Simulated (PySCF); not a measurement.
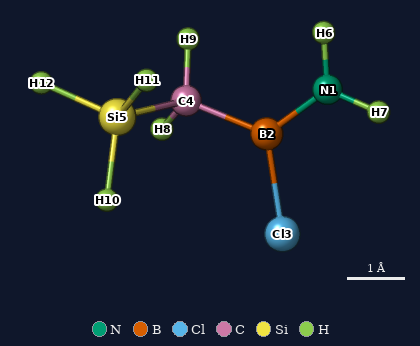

The structure (ball-and-stick view, seen at a tilt; atoms are numbered from 1 in the order of the input). Bond lengths as drawn: B–C 1.57 Å, B–Cl 1.79 Å, B–N 1.39 Å, C–H 1.10 Å, C–Si 1.89 Å, H–N 1.01 Å and H–Si 1.49 to 1.50 Å.

**Two runs on CH7BClNSi**

System: CH7BClNSi, SMILES NB(Cl)C[SiH3].
Method of the first run: GIAO HF/pcSseg-2 NMR shielding, non-relativistic, gas phase (PySCF 2.14.0).

The geometry comes from this level: PBE0-D3(BJ)/def2-SVP. Text and figures count atoms from 1; the logs count them from 0 in places.

### Input file, the first run
```
{"job": {"kind": "nmr", "xc": "HF", "basis": "pcSseg-2", "pop": false}, "charge": 0, "multiplicity": 1}
N     -2.002301     0.218711     0.686954
B     -1.003660    -0.580323     0.134289
Cl    -1.462535    -1.630379    -1.238785
C      0.486210    -0.563221     0.616309
Si     1.567838     0.485075    -0.521045
H     -1.832892     0.848104     1.459785
H     -2.951936     0.224660     0.339304
H      0.906969    -1.581871     0.606206
H      0.582911    -0.162022     1.639068
H      1.570520    -0.067020    -1.908300
H      1.052198     1.889328    -0.568516
H      2.976939     0.524890    -0.018896
```

The first line tells a small driver script what to run in PySCF; the rest is the geometry in Å.

Command:
```bash
OMP_NUM_THREADS=1 python <driver script> task.json out
```

Hardware: 1 CPU thread, shared host.

### Output (the first run)
```
final grid: 94688 points
cycle   1  E = -869.6289693829  dE =  4.923e-01  |g| = 4.066e-01  |ddm| = 2.258e+00
cycle   2  E = -869.6874161647  dE = -5.845e-02  |g| = 1.382e-01  |ddm| = 4.578e-01
cycle   3  E = -869.6930075243  dE = -5.591e-03  |g| = 5.317e-02  |ddm| = 1.613e-01
cycle   4  E = -869.6939469419  dE = -9.394e-04  |g| = 9.916e-03  |ddm| = 5.687e-02
cycle   5  E = -869.6939944689  dE = -4.753e-05  |g| = 3.085e-03  |ddm| = 1.505e-02
cycle   6  E = -869.6939996296  dE = -5.161e-06  |g| = 1.057e-03  |ddm| = 5.189e-03
cycle   7  E = -869.6940003441  dE = -7.145e-07  |g| = 2.938e-04  |ddm| = 2.168e-03
cycle   8  E = -869.6940003985  dE = -5.441e-08  |g| = 1.060e-04  |ddm| = 5.947e-04
cycle   9  E = -869.6940004034  dE = -4.926e-09  |g| = 2.623e-05  |ddm| = 1.535e-04
cycle  10  E = -869.6940004039  dE = -4.784e-10  |g| = 7.986e-06  |ddm| = 5.650e-05
converged SCF energy = -869.6940004039

GIAO shielding tensors (ppm)
atom      isotropic    diamagn.    paramagn.     s11        s22        s33       span
  0 N      178.807     319.009    -140.201    100.454    204.884    231.084    130.630
  1 B       70.371     193.612    -123.241     31.236     75.846    104.033     72.797
  2 Cl     898.163    1148.639    -250.477    726.094    956.752   1011.642    285.548
  3 C      189.349     245.018     -55.669    175.641    185.682    206.724     31.083
  4 Si     440.152     874.422    -434.270    416.980    420.047    483.429     66.448
  5 H       28.283      32.182      -3.899     22.324     26.020     36.506     14.182
  6 H       28.140      29.980      -1.840     21.805     26.005     36.610     14.804
  7 H       31.262      29.915       1.347     26.972     29.559     37.255     10.282
  8 H       31.504      31.501       0.003     27.012     29.366     38.135     11.124
  9 H       27.773      29.238      -1.464     24.058     27.223     32.040      7.982
 10 H       28.020      29.775      -1.755     24.693     26.560     32.806      8.113
 11 H       27.854      28.561      -0.706     24.745     25.396     33.422      8.677
```

The second run used a changed input.

### The two runs side by side

| quantity | the first run | the second run |
| --- | --- | --- |
| outcome | converged | converged |
| total energy (hartree) | −869.694000 | −871.297017 |
| HOMO (eV) | −11.56 | −6.92 |
| LUMO (eV) | 2.39 | −0.74 |
| dipole moment (D) | 2.70 | 2.67 |
| shielding of N1 (ppm) | 178.8 | 155.5 |
| shielding of B2 (ppm) | 70.4 | 52.5 |
| shielding of Cl3 (ppm) | 898.2 | 808.4 |
| shielding of C4 (ppm) | 189.3 | 174.3 |
| shielding of Si5 (ppm) | 440.2 | 391.6 |
| shielding of H9 (ppm) | 31.5 | 30.6 |
| shielding of H12 (ppm) | 27.9 | 27.0 |
| SCF iterations | 10 | 15 |
| basis functions | 292 | 292 |
| wall time (shared host) | 23 s | 51 s |

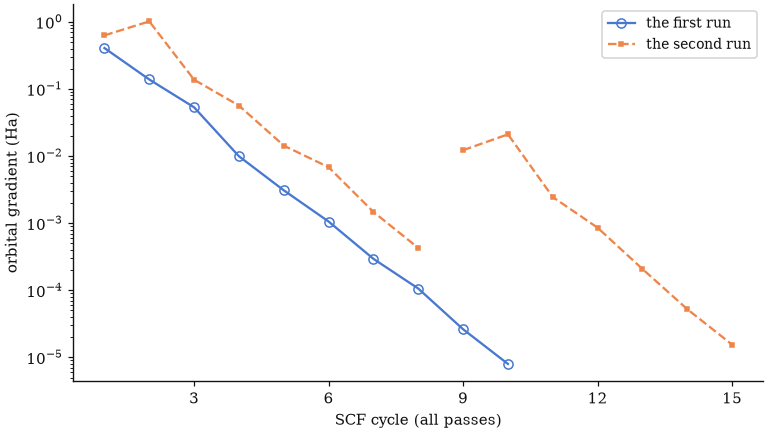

Convergence of the two runs: orbital gradient against the SCF cycle. A break in a curve parts two SCF passes (coarse and final grid). The first run takes 10 cycles in all, and the second run takes 15.

What was changed in the input?

The change (lines with − go, lines with + come):
```diff
-"xc": "HF"
+"xc": "PBE"
```

The total energies belong to different methods, so their difference says nothing on which is more stable or more accurate. The HOMO goes from −11.56 to −6.92 eV. The LUMO goes from 2.39 to −0.74 eV. Of all shieldings, the largest change is that of Cl3, by −89.8 ppm. The method changes from HF to PBE. Exact exchange removes part of the self-interaction error of semilocal functionals, which pushes filled and empty levels apart. The SCF takes 15 iterations against 10.

### Output (the second run)
```
coarse grid: 10824 points
cycle   1  E = -871.1868271758  dE =  1.866e-01  |g| = 6.279e-01  |ddm| = 2.375e+00
cycle   2  E = -871.0211065270  dE =  1.657e-01  |g| = 1.015e+00  |ddm| = 1.146e+00
cycle   3  E = -871.2759743823  dE = -2.549e-01  |g| = 1.371e-01  |ddm| = 7.997e-01
cycle   4  E = -871.2806576908  dE = -4.683e-03  |g| = 5.649e-02  |ddm| = 1.725e-01
cycle   5  E = -871.2813184549  dE = -6.608e-04  |g| = 1.431e-02  |ddm| = 5.079e-02
cycle   6  E = -871.2813606458  dE = -4.219e-05  |g| = 6.817e-03  |ddm| = 1.388e-02
cycle   7  E = -871.2813706545  dE = -1.001e-05  |g| = 1.470e-03  |ddm| = 5.102e-03
cycle   8  E = -871.2813711822  dE = -5.277e-07  |g| = 4.272e-04  |ddm| = 1.388e-03
final grid: 94688 points
cycle   9  E = -871.2969862817  dE = -9.391e-05  |g| = 1.222e-02  |ddm| = 3.988e-02
cycle  10  E = -871.2969135568  dE =  7.272e-05  |g| = 2.106e-02  |ddm| = 1.943e-02
cycle  11  E = -871.2970161495  dE = -1.026e-04  |g| = 2.452e-03  |ddm| = 1.375e-02
cycle  12  E = -871.2970172430  dE = -1.094e-06  |g| = 8.546e-04  |ddm| = 2.602e-03
cycle  13  E = -871.2970174225  dE = -1.795e-07  |g| = 2.076e-04  |ddm| = 7.115e-04
cycle  14  E = -871.2970174321  dE = -9.581e-09  |g| = 5.222e-05  |ddm| = 2.016e-04
cycle  15  E = -871.2970174327  dE = -6.239e-10  |g| = 1.549e-05  |ddm| = 4.949e-05
converged SCF energy = -871.2970174327

GIAO shielding tensors (ppm)
atom      isotropic    diamagn.    paramagn.     s11        s22        s33       span
  0 N      155.466     317.313    -161.847     72.954    184.798    208.646    135.692
  1 B       52.482     194.450    -141.967     15.350     52.043     90.054     74.704
  2 Cl     808.403    1148.717    -340.314    611.518    887.765    925.925    314.408
  3 C      174.286     247.430     -73.144    159.582    169.037    194.240     34.658
  4 Si     391.583     878.871    -487.288    362.257    366.714    445.779     83.522
  5 H       27.620      31.940      -4.320     22.687     25.443     34.730     12.043
  6 H       27.505      29.926      -2.421     22.431     25.294     34.791     12.360
  7 H       30.405      29.936       0.470     26.662     28.934     35.620      8.958
  8 H       30.602      31.326      -0.724     26.491     28.863     36.452      9.961
  9 H       26.953      29.003      -2.050     23.519     26.409     30.931      7.412
 10 H       27.257      29.450      -2.193     24.150     25.833     31.789      7.639
 11 H       26.983      28.371      -1.388     24.046     24.620     32.282      8.236
```

Hardware used for the timed runs behind this: one thread of Arm Neoverse V1. The machines were shared with other jobs.
